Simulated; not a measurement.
# CAM-B3LYP/STO-3G run of GeS (germanium sulfide)

Aim: the electronic atomisation energy of GeS (germanium sulfide) at CAM-B3LYP/STO-3G, from 3 runs. 

The results are computed with an electronic-structure code.

## (1) The structure to begin with

The species is GeS (2 atoms), meant as a singlet with charge 0. SMILES: `[S+]#[Ge-]`. The bond length is the measured one.

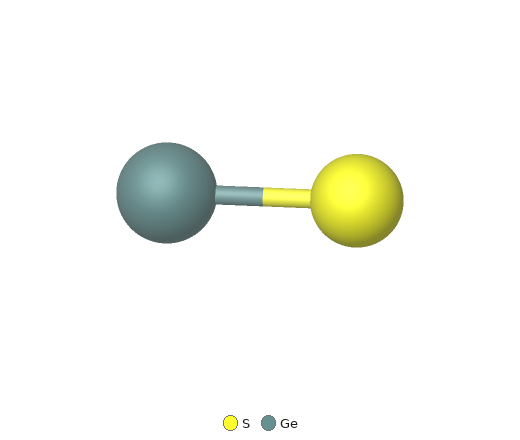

Viewed from a chosen angle; sulfur yellow, germanium teal.

## (2) A single-point energy at CAM-B3LYP/STO-3G

File job.yaml:

```yaml
crystal:
  periodic: [false, false, false]
  atoms:
    - symbol: S
      position_ang: [0.000000, 0.000000, 0.000000]
    - symbol: Ge
      position_ang: [0.000000, 0.000000, 2.012086]
basis:
  gaussian:
    orbitals: STO-3G
accuracy: high
hamiltonian:
  xc: {name: CAM-B3LYP}
```

Run with:

```console
$ dft run job.yaml --threads 1 --pin off --max-ram 2610MiB --events-out events.jsonl --progress --plain --runs-dir runs
```

Log:

```text
Warning: RAYON_NUM_THREADS=1 ignored (pool sized by the plan → 1); use --threads N
Functional definition: CAM-B3LYP
  name "CAM-B3LYP"
  parameter alpha = 0.19
  parameter beta = 0.46
  parameter omega = 0.33/bohr
  parameter ac = 0.81
  exchange = (1 - alpha - beta)*b88_x + beta*b88_x_sr(omega) + alpha*exact_x + beta*exact_x_lr(omega)
  correlation = (1 - ac)*vwn5_c + ac*lyp_c
374 factors; integrals over basis functions are off by at most 1.1e-8 eV
112 factors; integrals over basis functions are off by at most 1.4e-9 eV
mean field evaluation 1: about -66579.4965 eV, gradient 2.1e1 eV
mean field evaluation 2: about -66568.3552 eV, gradient 6.2e1 eV
mean field evaluation 4: about -66581.7053 eV, gradient 2.3e-1 eV
mean field evaluation 8: about -66581.6945 eV, gradient 5.1e-3 eV
mean field evaluation 16: about -66581.6945 eV, gradient 2.1e-7 eV
mean field -66581.69448786 eV, -2446.8321417356 hartree, gradient 7.1e-9 eV, S^2 0.000000; 0 other end points of the search recorded, 0 dependent functions left out
reference -66581.69449950 eV, -2446.8321421632 hartree; 24, 24 occupied and 3, 3 virtual orbitals, 374 factors
Total energy: -66581.69449950 eV, -2446.8321421632 hartree
```

Run time: 1.2 s. Hardware: 1 thread of Arm Neoverse V1, shared host; peak memory 0.093 GiB.

## (3) The Ge atom

File in.yaml:

```yaml
crystal:
  periodic: [false, false, false]
  atoms:
    - {symbol: Ge, position_ang: [0.000000, 0.000000, 0.000000]}
basis:
  gaussian:
    orbitals: STO-3G
magnetization:
  spin_polarized: true
  initial_magnetization: 2
hamiltonian:
  xc: {name: CAM-B3LYP}
accuracy: high
```

Run the same way, it converges to -2052.90939 Eh (log not shown).

## (4) The S atom at the same level

File job.yaml:

```yaml
crystal:
  periodic: [false, false, false]
  atoms:
    - {symbol: S, position_ang: [0.000000, 0.000000, 0.000000]}
basis:
  gaussian:
    orbitals: STO-3G
magnetization:
  spin_polarized: true
  initial_magnetization: 2
hamiltonian:
  xc: {name: CAM-B3LYP}
accuracy: high
```

Run with:

```console
$ dft run job.yaml --threads 1 --pin off --max-ram 2610MiB --events-out events.jsonl --progress --plain --runs-dir runs
```

Log:

```text
Warning: RAYON_NUM_THREADS=1 ignored (pool sized by the plan → 1); use --threads N
[... 8 set-up lines as earlier in the session ...]
42 factors; integrals over basis functions are off by at most 2.4e-9 eV
28 factors; integrals over basis functions are off by at most 7.9e-10 eV
mean field evaluation 1: about -10712.0860 eV, gradient 2.8e-1 eV
mean field evaluation 2: about -10712.0862 eV, gradient 7.0e-3 eV
mean field evaluation 4: about -10712.0865 eV, gradient 9.7e-7 eV
mean field evaluation 8: about -10712.0865 eV, gradient 1.7e-8 eV
mean field -10712.08648017 eV, -393.6619172333 hartree, gradient 1.7e-8 eV, S^2 2.000000; 0 other end points of the search recorded, 0 dependent functions left out
reference -10712.08648786 eV, -393.6619175160 hartree; 9, 7 occupied and 0, 2 virtual orbitals, 42 factors
Total energy: -10712.08648786 eV, -393.6619175160 hartree
```

Run time: 0.46 s. Hardware: 1 thread of Arm Neoverse V1, shared host.

## (5) Summary of results

At CAM-B3LYP/STO-3G:

| quantity | value |
| --- | --- |
| molecule: total energy | -2446.83214 Eh |
| Ge atom: total energy | -2052.90939 Eh |
| Ge atom: ⟨S²⟩ | 2.217 |
| S atom: total energy | -393.66192 Eh |
| S atom: ⟨S²⟩ | 2.000 |
| electronic atomisation energy | 7.098 eV |

In words: Taking the molecule apart into free atoms costs 7.10 eV (685 kJ/mol), before zero-point energy and without spin-orbit coupling. In a minimal basis such a difference can be off by several eV, whatever the method. ⟨S²⟩ (Ge atom) is 2.22 where a pure triplet has 2.00: the reference is spin-contaminated.
